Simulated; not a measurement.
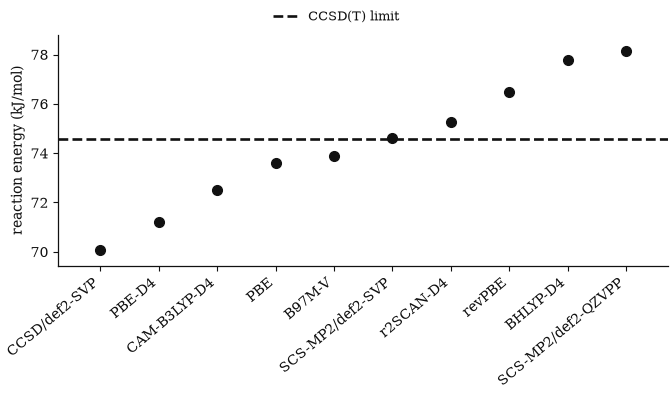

Electronic reaction energy of CH₄BBrO (CB(O)Br) + CH₅B (BC) → C₂H₈B₂O (BCB(C)O) + HBr (Br) (SMILES in brackets) at several levels (functionals in def2-TZVPP unless a basis is named), isolated molecules at PBE0-D4 triple-zeta geometries, minima by their frequencies, no zero-point or thermal terms. The line is frozen-core CCSD(T) at the basis limit (MP2 extrapolated from triple and quadruple zeta, plus CCSD(T) less MP2 in a smaller set). No dispersion term is added to PBE and revPBE. The distance of CCSD/def2-SVP, SCS-MP2/def2-SVP and SCS-MP2/def2-QZVPP to the limit includes basis error.

What do zero-point energy and temperature add?

Answer. Zero-point change −6.5 kJ/mol; at 298.15 K and 1 bar the CCSD(T) limit plus thermal terms gives an enthalpy of reaction of 69.5 and a free energy of 73.8 kJ/mol (harmonic PBE0-D4 modes, ideal gas).

Which level comes closest to the line (CCSD(T) limit), and which misses most?

Answer. Closest SCS-MP2/def2-SVP (74.6 kJ/mol), against 74.6 kJ/mol; farthest CCSD/def2-SVP (70.1 kJ/mol).

Known limits of this run: no scalar relativity up to krypton; outer-core shells are correlated without core-valence functions, which makes the correlated values less sure; one conformer of each flexible molecule.
